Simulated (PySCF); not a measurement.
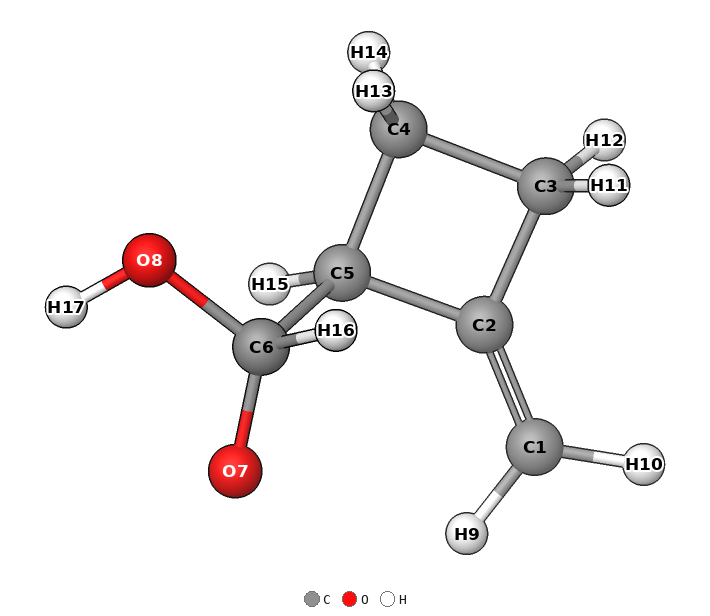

The species is neutral and a spin doublet. Computed geometry: GFN2-xTB optimisation. No frequency run is at hand to confirm it as a minimum. Level of theory: UKS B3LYP, pcH-1 on C H O, non-relativistic (PySCF 2.14.0). Fermi-contact and spin-dipolar terms alone, no spin-orbit part.

Question. Which nucleus has the largest dipolar (anisotropic) hyperfine coupling?

Answer. 17O at O7: principal values −186.2, 91.9, 94.3 MHz.

List the isotropic and dipolar parts for the most strongly coupled nuclei, one of each equivalent set.

| atom | isotope | a_iso (MHz) | dipolar part (MHz) |
| --- | --- | --- | --- |
| O7 | 17O | −37.1 | −186.2, 91.9, 94.3 |
| C5 | 13C | 101.7 | −24.7, −23.9, 48.7 |
| C1 | 13C | 6.7 | −7.9, −6.7, 14.6 |
| O8 | 17O | 2.9 | −14.4, 6.8, 7.6 |
| H15 | 1H | −13.2 | −11.5, −1.7, 13.2 |
| H16 | 1H | 238.4 | −5.7, −4.2, 9.9 |
| C6 | 13C | −57.8 | −8.5, 0.7, 7.8 |
| C2 | 13C | −13.5 | −7.4, 2.6, 4.8 |

Timing: the PySCF run behind this (17 atoms in its input) took 2.5 min of wall time on one thread of Arm Neoverse N1, with a peak memory of 1.1 GiB. The host was shared with other jobs, which can slow a run.
